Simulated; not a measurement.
# SrHf2: one candidate structure

Aim: relax SrHf2 from this start, rutile type (P4_2/mnm, No. 136), and see where it ends.

Program: an electronic-structure code. Level of theory: DFT PBE, scalar-relativistic, plane waves, PAW. These are calculated values, not measurements.

## (1) The structure to begin with

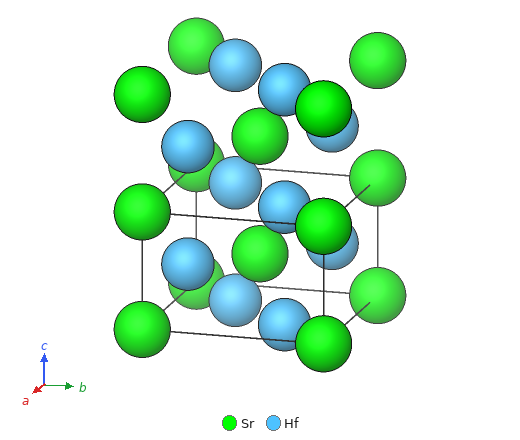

Start, viewed slightly off an axis; strontium green, hafnium blue. 1×1×2 cells are drawn. Atoms on the faces are drawn again on the opposite ones.

Structure file:

```
CELL_PARAMETERS angstrom
6.18599 0.00000 0.00000
0.00000 6.18599 0.00000
0.00000 0.00000 3.98440
ATOMIC_POSITIONS crystal
Sr 0.00000 0.00000 0.00000
Sr 0.50000 0.50000 0.50000
Hf 0.30600 0.30600 0.00000
Hf 0.19400 0.80600 0.50000
Hf 0.69400 0.69400 0.00000
Hf 0.80600 0.19400 0.50000
```

## (2) Quick check of gap, pressure and forces

Input file input.yaml:

```yaml
crystal:
  lattice:
    - [6.1859918002, 0.0, 0.0]
    - [0.0, 6.1859918002, 0.0]
    - [0.0, 0.0, 3.9844035126]
  atoms:
    - { symbol: Sr, position: [0.0, 0.0, 0.0] }
    - { symbol: Sr, position: [0.5, 0.5, 0.5] }
    - { symbol: Hf, position: [0.306, 0.306, 0.0] }
    - { symbol: Hf, position: [0.194, 0.806, 0.5] }
    - { symbol: Hf, position: [0.694, 0.694, 0.0] }
    - { symbol: Hf, position: [0.806, 0.194, 0.5] }
basis:
  ecutwfc: 420
kpoints:
  mp_grid: { grid: [4, 4, 4] }
hamiltonian:
  xc: pbe
scf:
  occupations: { method: gaussian, width: 0.1 }
  lower_state_search: "off"
output:
  forces: true
  stress: true
  eigenvalues: true
```

Launch:

```bash
> dft run input.yaml --threads 1 --pin off --max-ram 2560MiB --backend cpu --events-out ev --progress --plain --runs-dir out
```

Output, cut to the lines that bear on the results:

```text
[...]
SCF converged after 9 iterations
Free energy (F): -69957.977626 eV
[...]
E sigma→0 (E₀):  -69957.967293 eV
Entropy (-TS):   -0.020668 eV (-3.445 meV/atom)
Fermi energy:    15.357023 eV
[...]
--- Forces (eV/Å), atoms counted from 1 ---
  atom   1  Sr    -0.00000000    -0.00000000     0.00000000
  atom   2  Sr    -0.00000000     0.00000000     0.00000000
  atom   3  Hf    -0.52932487    -0.52932487     0.00000000
  atom   4  Hf     0.52932487    -0.52932487     0.00000000
  atom   5  Hf     0.52932487     0.52932487     0.00000000
  atom   6  Hf    -0.52932487     0.52932487     0.00000000
[...]
--- Stress (GPa, compression-positive) ---
        4.975838       0.000000       0.000000
        0.000000       4.975838       0.000000
        0.000000       0.000000      16.026738
  P = ⅓ Tr σ = 8.6595 GPa (86.595 kbar)
--- Band table (eV; the first three rows and the last of 18) ---
[...]
```

Run time: 13 s. Hardware: 1 thread of Arm Neoverse V2, shared host; peak memory 0.47 GiB.

Read-out: pressure 8.7 GPa, largest force 0.75 eV/Å, gap on this mesh none (metal). With stress or forces this large, a rough relaxation on a coarse mesh goes ahead of the careful one.

## (3) Rough relaxation on the coarse mesh

input.yaml, as its differences from that of step 2:

```diff
@@ -25 +25,6 @@
   eigenvalues: true
+relax:
+  adjacent_minimum: "off"
+  f_tol: 0.04
+  max_steps: 70
+  cell: { stress_tol: 0.4 }
```

Launch:

```bash
> dft run input.yaml --threads 1 --pin off --max-ram 2560MiB --backend cpu --events-out ev --progress --plain --runs-dir out
```

Output:

```text
Warning: RAYON_NUM_THREADS=1 ignored (pool sized by the plan → 1); use --threads N
Engine: dft, aarch64-unknown-linux-gnu
Pseudopotentials: kind: paw
Pseudopotential: Sr, paw, valence charge 10, recommended cutoff 420 eV (normal), Sr.paw
Pseudopotential: Hf, paw, valence charge 26, recommended cutoff 420 eV (normal), Hf.paw
Functional definition: PBE
  parameter kappa = 0.804
  parameter beta = 0.06672455060314922
  exchange = pbe_x(kappa = kappa, mu = beta*pi^2/3)
  correlation = pbe_c(beta = beta)
Crystal: 6 atoms, lattice volume = 152.469 Å³
Basis set: ecut = 420 eV, 3033 PW (Γ), exchange–correlation on 90×90×54 points (8 copies of the dense FFT grid, shifted against one another)
Bands: 75, of which v1, the nominal top of the filled ones, is band 62 counted from 1 (61 counted from 0)
Symmetry: 16 space group operations
Space group: P42/mnm (ITA 136), of the structure as read, at distance tolerance 5.3e-5 Å
k-points: 18 of 64
Non-local potential: Sr, projectors of the file, l = 0: 3, l = 1: 2, l = 2: 2
Non-local potential: Hf, projectors of the file, l = 0: 3, l = 1: 2, l = 2: 2, l = 3: 3
PAW form: soft (Blöchl's): semilocal exchange-correlation on the pseudo side does not see the compensation charge
PAW one-centre angular grid: Sr, 110 points (default); XC on 64 Gauss nodes
PAW one-centre angular grid: Hf, 590 points (default); XC on 64 Gauss nodes
Initial density: superposition of atomic densities (neutral atoms: chi_scale 0, normalization atom), corrected by the library's trained network
Initial wavefunctions: pseudopotential atomic-orbital guess
Functional: x = pbe(κ = 0.804, μ = 0.2195149727645171), c = pbe(β = 0.06672455060314922)
SCF iter   1: F=—  HF=-69958.046744 eV  |F-HF|=—  |Δ(HF+E_count)|=         —  Δρ=9.72e-3  dr2=1.95e-1  ethr=1.77e-3  ⟨swp⟩=6.7  Hψ=5182  notcnv=0
preconditioner: auto → Kerker (q_TF=auto, 2.636 Å⁻¹)  [metal: Δε(μ)=0.075 eV  Ē_g=16.653 eV  σ=0.100 eV  W_gap=0.40  n_scr=46 (ndim 8)  ℏωp=31.8 eV  f_vac=0.000  D(μ)=4.05/eV (n_scr^D=30)]
SCF iter   2: F=—  HF=-69958.002171 eV  |F-HF|=—  |Δ(HF+E_count)|=   4.46e-2  Δρ=5.29e-3  dr2=5.89e-2  ethr=1.57e-4  ⟨swp⟩=3.0  Hψ=2627  notcnv=0  defer=1
SCF iter   3: F=—  HF=-69957.984766 eV  |F-HF|=—  |Δ(HF+E_count)|=   1.74e-2  Δρ=2.10e-3  dr2=1.02e-2  ethr=4.75e-5  ⟨swp⟩=2.0  Hψ=1948  notcnv=0  defer=1
SCF iter   4: F=—  HF=-69957.977523 eV  |F-HF|=—  |Δ(HF+E_count)|=   7.24e-3  Δρ=8.50e-4  dr2=1.63e-3  ethr=8.25e-6  ⟨swp⟩=2.0  Hψ=2382  notcnv=0  defer=1
SCF iter   5: F=—  HF=-69957.977686 eV  |F-HF|=—  |Δ(HF+E_count)|=   1.63e-4  Δρ=3.30e-4  dr2=2.51e-4  ethr=1.32e-6  ⟨swp⟩=2.0  Hψ=2379  notcnv=0  defer=1
SCF iter   6: F=—  HF=-69957.977633 eV  |F-HF|=—  |Δ(HF+E_count)|=   5.27e-5  Δρ=1.01e-4  dr2=2.73e-5  ethr=2.03e-7  ⟨swp⟩=3.0  Hψ=2185  notcnv=0  defer=1
SCF iter   7: F=—  HF=-69957.977628 eV  |F-HF|=—  |Δ(HF+E_count)|=   5.87e-6  Δρ=3.84e-5  dr2=4.60e-6  ethr=2.20e-8  ⟨swp⟩=2.0  Hψ=2467  notcnv=0  defer=90
SCF iter   8: F=—  HF=-69957.977626 eV  |F-HF|=—  |Δ(HF+E_count)|=   1.08e-6  Δρ=1.25e-5  dr2=4.33e-7  ethr=3.71e-9  ⟨swp⟩=2.0  Hψ=1941  notcnv=0  defer=90
SCF iter   9: F=-69957.977626 eV  HF=-69957.977626 eV  |F-HF|=4.93e-9  |Δ(HF+E_count)|=   5.92e-8  Δρ=2.89e-6  dr2=2.15e-8  ethr=8.06e-11  ⟨swp⟩=10.7  Hψ=6457  notcnv=0
SCF 1 converged in 9 iterations: F = -69957.977626 eV  dr2 = 2.15e-8
relax step   1: F+E_penalty+E_count = -69957.97762641 eV  Δ(F+E_penalty+E_count) = +0.000e0 eV  max|allowed force component| = 5.293e-1 eV/Å  Δτ_max = 0.0000 Å  P = +8.659 GPa  Ω = 152.469 Å³  (9 SCF iters, dr2 threshold 1.00e-7 eV, accepted)
[... from here on, the SCF cycles and remarks between the steps are left out ...]
relax step   2: F+E_penalty+E_count = -69958.68371952 eV  Δ(F+E_penalty+E_count) = -7.061e-1 eV  max|allowed force component| = 1.205e-2 eV/Å  Δτ_max = 0.0384 Å  P = +3.898 GPa  Ω = 164.475 Å³  energy of the carried Pulay correction = -1.944e-3 eV  (8 SCF iters, dr2 threshold 6.00e-7 eV, accepted)
relax step   3: F+E_penalty+E_count = -69959.06375458 eV  Δ(F+E_penalty+E_count) = -3.800e-1 eV  max|allowed force component| = 1.686e-1 eV/Å  Δτ_max = 0.0289 Å  P = +1.625 GPa  Ω = 171.497 Å³  energy of the carried Pulay correction = -3.015e-3 eV  (8 SCF iters, dr2 threshold 6.00e-7 eV, accepted)
relax step   4: F+E_penalty+E_count = -69959.56582631 eV  Δ(F+E_penalty+E_count) = -5.021e-1 eV  max|allowed force component| = 4.724e-1 eV/Å  Δτ_max = 0.0530 Å  P = +0.989 GPa  Ω = 175.066 Å³  energy of the carried Pulay correction = -3.541e-3 eV  (8 SCF iters, dr2 threshold 6.00e-7 eV, accepted)
relax step   5: F+E_penalty+E_count = -69960.27672282 eV  Δ(F+E_penalty+E_count) = -7.109e-1 eV  max|allowed force component| = 4.876e-1 eV/Å  Δτ_max = 0.0691 Å  P = +0.643 GPa  Ω = 176.920 Å³  energy of the carried Pulay correction = -3.810e-3 eV  (8 SCF iters, dr2 threshold 6.00e-7 eV, accepted)
relax step   6: F+E_penalty+E_count = -69961.04564392 eV  Δ(F+E_penalty+E_count) = -7.689e-1 eV  max|allowed force component| = 3.486e-1 eV/Å  Δτ_max = 0.0701 Å  P = +0.910 GPa  Ω = 178.046 Å³  energy of the carried Pulay correction = -3.973e-3 eV  (8 SCF iters, dr2 threshold 6.00e-7 eV, accepted)
relax step   7: F+E_penalty+E_count = -69961.66791208 eV  Δ(F+E_penalty+E_count) = -6.223e-1 eV  max|allowed force component| = 1.171e-1 eV/Å  Δτ_max = 0.0645 Å  P = +1.443 GPa  Ω = 178.229 Å³  energy of the carried Pulay correction = -3.999e-3 eV  (8 SCF iters, dr2 threshold 6.00e-7 eV, accepted)
relax step   8: F+E_penalty+E_count = -69961.93916558 eV  Δ(F+E_penalty+E_count) = -2.713e-1 eV  max|allowed force component| = 3.374e-1 eV/Å  Δτ_max = 0.0282 Å  P = +0.664 GPa  Ω = 180.439 Å³  energy of the carried Pulay correction = -4.313e-3 eV  (7 SCF iters, dr2 threshold 6.00e-7 eV, accepted)
relax step   9: F+E_penalty+E_count = -69961.74084923 eV  Δ(F+E_penalty+E_count) = +1.983e-1 eV  max|allowed force component| = 2.437e-1 eV/Å  Δτ_max = 0.0376 Å  P = +5.508 GPa  Ω = 162.300 Å³  energy of the carried Pulay correction = -1.603e-3 eV  (8 SCF iters, dr2 threshold 6.00e-7 eV, rejected (line search))
relax step  10: F+E_penalty+E_count = -69962.00427632 eV  Δ(F+E_penalty+E_count) = -6.511e-2 eV  max|allowed force component| = 4.176e-3 eV/Å  Δτ_max = 0.0201 Å  P = -0.402 GPa  Ω = 180.266 Å³  energy of the carried Pulay correction = -4.289e-3 eV  (10 SCF iters, accepted)
relax step  11: F+E_penalty+E_count = -69962.00643855 eV  Δ(F+E_penalty+E_count) = -2.162e-3 eV  max|allowed force component| = 5.275e-3 eV/Å  Δτ_max = 0.0032 Å  P = +0.004 GPa  Ω = 178.676 Å³  energy of the carried Pulay correction = -4.063e-3 eV  (6 SCF iters, dr2 threshold 4.17e-7 eV, accepted)
relax step  12: F+E_penalty+E_count = -69962.46134658 eV  Δ(F+E_penalty+E_count) = -4.549e-1 eV  max|allowed force component| = 5.536e-3 eV/Å  Δτ_max = 0.0000 Å  P = +2.901 GPa  Ω = 178.676 Å³  stress off target by 7.71e0 GPa  SCF on the basis re-selected at this cell (its energy is not comparable with the rows above)  (8 SCF iters)
relax step  13: F+E_penalty+E_count = -69962.65628711 eV  Δ(F+E_penalty+E_count) = -1.949e-1 eV  max|allowed force component| = 4.249e-2 eV/Å  Δτ_max = 0.0165 Å  P = +2.178 GPa  Ω = 183.835 Å³  energy of the carried Pulay correction = -5.862e-4 eV  (6 SCF iters, dr2 threshold 6.00e-7 eV, accepted)
relax step  14: F+E_penalty+E_count = -69962.81824623 eV  Δ(F+E_penalty+E_count) = -1.620e-1 eV  max|allowed force component| = 3.900e-2 eV/Å  Δτ_max = 0.0125 Å  P = +0.955 GPa  Ω = 191.616 Å³  energy of the carried Pulay correction = -1.565e-3 eV  (7 SCF iters, dr2 threshold 6.00e-7 eV, accepted)
relax step  15: F+E_penalty+E_count = -69962.86157269 eV  Δ(F+E_penalty+E_count) = -4.333e-2 eV  max|allowed force component| = 3.130e-2 eV/Å  Δτ_max = 0.0190 Å  P = +0.102 GPa  Ω = 198.939 Å³  energy of the carried Pulay correction = -2.587e-3 eV  (7 SCF iters, dr2 threshold 6.00e-7 eV, accepted)
relax step  16: F+E_penalty+E_count = -69962.86421158 eV  Δ(F+E_penalty+E_count) = -2.639e-3 eV  max|allowed force component| = 3.028e-2 eV/Å  Δτ_max = 0.0000 Å  P = +0.106 GPa  Ω = 198.939 Å³  stress off target by 1.22e-1 GPa  SCF on the basis re-selected at this cell (its energy is not comparable with the rows above)  (6 SCF iters)
basis re-selected at this cell: Δ(F+E_penalty+E_count) = -2.639e-3 eV, ΔP = +0.003 GPa vs the last step (what re-selecting the basis moved, of the pressure what is left beyond the Pulay correction that the steps carried, after the strain that the cell walked since its last selection, with what the two solves' SCF thresholds leave and, on support functions, any second-order correction that the steps lacked; it is no measure of the basis error at this ecutwfc). This SCF's stress stands 1.22e-1 GPa from its target on what of the cell is left free (relax.cell.stress_tol is 4.00e-1 GPa) and its largest allowed force component is 3.03e-2 eV/Å (relax.f_tol is 4.00e-2 eV/Å): within both
SCF converged after 6 iterations
Free energy (F): -69962.864212 eV
Harris-Foulkes:  -69962.864212 eV  (|F-HF|=1.16e-10)
Internal energy: -69962.833559 eV  (E = F + TS)
E sigma→0 (E₀):  -69962.848885 eV
Entropy (-TS):   -0.030653 eV (-5.109 meV/atom)
Fermi energy:    11.073471 eV
--- Per-component energies (eV) ---
  E_band       = -932.550786
  E_kinetic    = 2190.716905
  E_local      = -28903.072915  (includes V_loc(G=0)·N_el)
  E_nonlocal   = -4575.942180
  E_hartree    = 13062.798273
  E_xc         = -1541.758236
  E_vxc        = -1382.069278  (∫ρ·V_xc dr)
  E_paw        = -33097.880802  (= ΣΔE_a)
  E_vpaw       = 5612.220079  (= ΣTr[D̂ρ^β])
  E_aug_tail   = -0.000008  (compensation charges beyond the density's cutoff)
  E_ewald      = -17097.694597
  E_smearing   = -0.030653  (= −TS)
  E_closure    = -0.000000  (closes the sum)
  Σ components = -69962.864212   (vs F -69962.864212, Δ=0.00e0)
--- Forces (eV/Å), atoms counted from 1 ---
  atom   1  Sr    -0.00000000     0.00000000     0.00000000
  atom   2  Sr    -0.00000000     0.00000000     0.00000000
  atom   3  Hf    -0.03027547    -0.03027547     0.00000000
  atom   4  Hf     0.03027547    -0.03027547     0.00000000
  atom   5  Hf     0.03027547     0.03027547     0.00000000
  atom   6  Hf    -0.03027547     0.03027547     0.00000000
  max |Σ_I F_I| component: 3.47e-18 eV/Å
--- Stress (GPa, compression-positive) ---
        0.121631       0.000000       0.000000
        0.000000       0.121631       0.000000
        0.000000       0.000000       0.074029
  P = ⅓ Tr σ = 0.1058 GPa (1.058 kbar)
--- Band table (eV; the first three rows and the last of 18) ---
  k-point 0: bands = ["-51.3455", "-51.3447", "-51.2481", "-51.2481", "-23.8156", "-23.8004", "-20.3260", "-20.3132", "-20.1241", "-20.0947", "-20.0765", "-20.0765", "-19.9721", "-19.9721", "-19.9637", "-19.9515", "-19.3366", "-19.3366", "-6.1888", "-6.1888", "-5.9097", "-5.8913", "-5.8554", "-5.8554", "-1.3644", "-1.3641", "-1.3635", "-1.3635", "-1.3624", "-1.3618", "-1.3618", "-1.3616", "-1.2863", "-1.2862", "-1.2772", "-1.2772", "-1.2752", "-1.2724", "-1.2697", "-1.2697", "-1.2631", "-1.2631", "-1.2620", "-1.2607", "-1.2560", "-1.2547", "-1.2052", "-1.2041", "-1.1958", "-1.1958", "-1.1674", "-1.1674", "6.2433", "8.9543", "10.0493", "10.0493", "10.1942", "10.4577", "10.4649", "10.4816", "10.8260", "10.8260", "11.2986", "11.3831", "11.4680", "11.6013", "11.9625", "12.1718", "12.8413", "12.8413", "13.7845", "13.7845", "13.9317", "13.9317", "14.1364"]
[... 3 lines left out ...]
--- Relaxed structure (14 steps of the walk, 13 accepted, 2 SCFs on fresh bases) ---
  F+E_penalty+E_count = -69962.86421158 eV   max|allowed force component| = 3.028e-2 eV/Å   (the final SCF, on the basis selected at the relaxed cell)
  cell:  # Å, volume = 198.9392 Å³
    - [5.785696566054074, 0.0, 0.0]
    - [1.7840724269217734e-33, 5.785696566054074, 0.0]
    - [0.0, 0.0, 5.9430441948265935]
  atoms:
    - { symbol: Sr, position: [-1.4488764694003844e-18, -8.17914135951834e-20, 0.0] }
    - { symbol: Sr, position: [0.5, 0.5, 0.49999999999999994] }
    - { symbol: Hf, position: [0.340322436230968, 0.340322436230968, 0.0] }
    - { symbol: Hf, position: [0.15967756376903222, 0.8403224362309679, 0.49999999999999994] }
    - { symbol: Hf, position: [0.6596775637690322, 0.6596775637690322, 0.0] }
    - { symbol: Hf, position: [0.8403224362309679, 0.15967756376903222, 0.49999999999999994] }
```

It took 4.1 min on 1 thread of Arm Neoverse V2, shared host; peak memory 0.53 GiB.

Relaxation path:

| step | E - E(step 1) (eV/cell) | largest force component (eV/Å) | pressure (GPa) | volume (Å³) |
| --- | --- | --- | --- | --- |
| 1 | 0.0000 | 0.5293 | 8.66 | 152.47 |
| 2 | -0.7061 | 0.0120 | 3.90 | 164.48 |
| 3 | -1.0861 | 0.1686 | 1.63 | 171.50 |
| 4 | -1.5882 | 0.4724 | 0.99 | 175.07 |
| 5 | -2.2991 | 0.4876 | 0.64 | 176.92 |
| 6 | -3.0680 | 0.3486 | 0.91 | 178.05 |
| 7 | -3.6903 | 0.1171 | 1.44 | 178.23 |
| 8 | -3.9615 | 0.3374 | 0.66 | 180.44 |
| 9 | -3.7632 | 0.2437 | 5.51 | 162.30 |
| 10 | -4.0266 | 0.0042 | -0.40 | 180.27 |
| 11 | -4.0288 | 0.0053 | 0.00 | 178.68 |
| 12 | -4.4837 | 0.0055 | 2.90 | 178.68 |
| 13 | -4.6787 | 0.0425 | 2.18 | 183.83 |
| 14 | -4.8406 | 0.0390 | 0.95 | 191.62 |
| 15 | -4.8839 | 0.0313 | 0.10 | 198.94 |
| 16 | -4.8866 | 0.0303 | 0.11 | 198.94 |

Step 1 is the start. Steps 12, 16 each repeat the geometry before them on a plane-wave basis chosen anew, so the energy can jump there without any move. Step 9 was tried and not accepted.

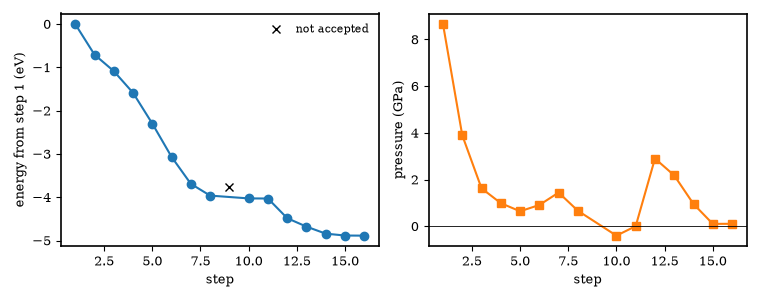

Energy and pressure along the relaxation.

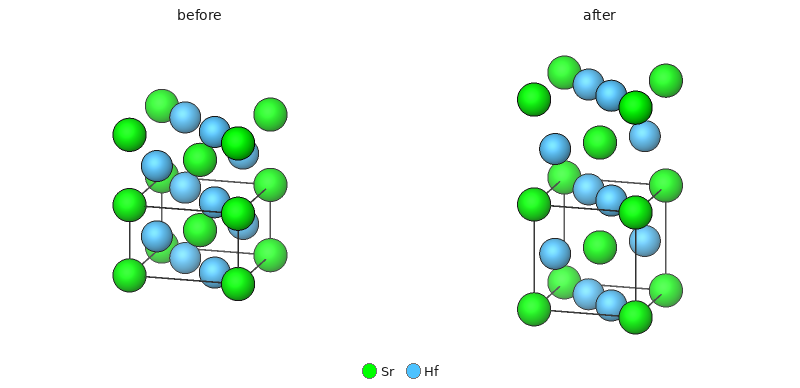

The structure before (left) and after (right) the relaxation, drawn at the same scale.

|  | before | after | change |
| --- | --- | --- | --- |
| a (Å) | 6.186 | 5.786 | -6.5 % |
| b (Å) | 6.186 | 5.786 | -6.5 % |
| c (Å) | 3.984 | 5.943 | +49.2 % |
| volume (Å³/atom) | 25.41 | 33.16 | +30.5 % |
| shortest distance (Å) | 2.617 | 2.613 | -0.2 % |
| space group (0.01 Å) | P4_2/mnm | P4_2/mnm | same |

Forces and stress were held to the start's 16 operations: a distortion of lower symmetry was not tested.

(Continued in part 2 of 2.)
